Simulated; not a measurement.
# BH4 (doublet): trial inputs and their diagnosis at distance B1–H5 = 1.470 Å

2 inputs are run for BH4 (doublet) as typed; the log has to tell whether the result can be used and what must change.

Method: the settings change from run to run; program: unnamed code, Gaussian basis.

### Step 1. What is computed

The geometry derives from a PBE0/def2-TZVP stationary point (not a proven minimum). One bond is set to the value named and the two fragments are kept rigid.

5 atoms, charge 0, spin multiplicity 2.

Atoms are counted from 1 here; the program's logs count them from 0.

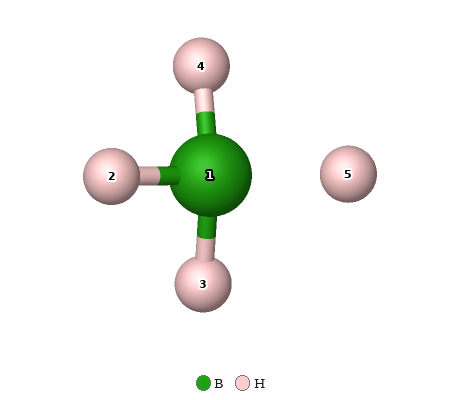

The geometry (boron green, hydrogen pink); atoms are numbered from 1 in the order of the file.

### Step 2. Input 1

The input, in.yaml:

```yaml
crystal:
  periodic: [false, false, false]
  atoms:
    - {symbol: B, position_ang: [-0.005869, 0.011300, 0.011192]}
    - {symbol: H, position_ang: [0.408816, 0.823795, 0.821845]}
    - {symbol: H, position_ang: [-0.430196, -0.796394, 0.821653]}
    - {symbol: H, position_ang: [-0.418681, 0.819946, -0.804251]}
    - {symbol: H, position_ang: [0.503005, -0.968551, -0.959292]}
basis:
  gaussian: {orbitals: cc-pVDZ}
magnetization: {spin_polarized: false, initial_magnetization: 2}
correlation: {method: ccsdt_q, electrons: all, diis_vectors: 4}
scf: {omitted_lower_state_checks: [cluster_reference]}
output: {forces: true}
```

On the command line:

```
dft run in.yaml --threads 1 --pin off --events-out ev --progress --plain --max-ram 2393MiB
```

Output:

```text
Error: a molecule whose nuclei and cores have a total charge of 9 cannot have a net charge of 0 together with 2 unpaired electrons
```

Run time: 0.03 s. Hardware: 1 thread of Arm Neoverse V2, shared host.

**Diagnosis.** The run was refused. The number of unpaired electrons doesn't fit the electron count. Fix: make charge and initial_magnetization agree.

### Step 3. Input 2

The input, in.yaml:

```yaml
crystal:
  periodic: [false, false, false]
  atoms:
    - {symbol: B, position_ang: [-0.005869, 0.011300, 0.011192]}
    - {symbol: H, position_ang: [0.408816, 0.823795, 0.821845]}
    - {symbol: H, position_ang: [-0.430196, -0.796394, 0.821653]}
    - {symbol: H, position_ang: [-0.418681, 0.819946, -0.804251]}
    - {symbol: H, position_ang: [0.503005, -0.968551, -0.959292]}
basis:
  gaussian: {orbitals: 6-31G, fitting: {mean_field: def2-universal-jkfit}}
magnetization: {spin_polarized: false, initial_magnetization: 1}
correlation: {method: sc_nevpt2, electrons: outside_noble_gas, active_space: {window: {electrons: 3, orbitals: 3}, states: [{multiplicity: 2, weights: [1, 1]}], root: 5}}
accuracy: high
```

Launched as before.

Output:

```text
Error: the active space averages no state 5, counted from zero
```

It took 0.03 s on 1 thread of Arm Neoverse V2, shared host.

**Diagnosis.** The run was refused. The root asked for lies beyond the states averaged. Cure: average more states or name a lower root.

### Step 4. How the runs ended

| input | level | ended | cause | time |
| --- | --- | --- | --- | --- |
| 1 | CCSDT(Q) on ROHF/cc-pVDZ | refused | the number of unpaired electrons doesn't fit the electron count | 0.03 s |
| 2 | NEVPT2(3,3)/6-31G | refused | the root asked for lies beyond the states averaged | 0.03 s |

2 refused.
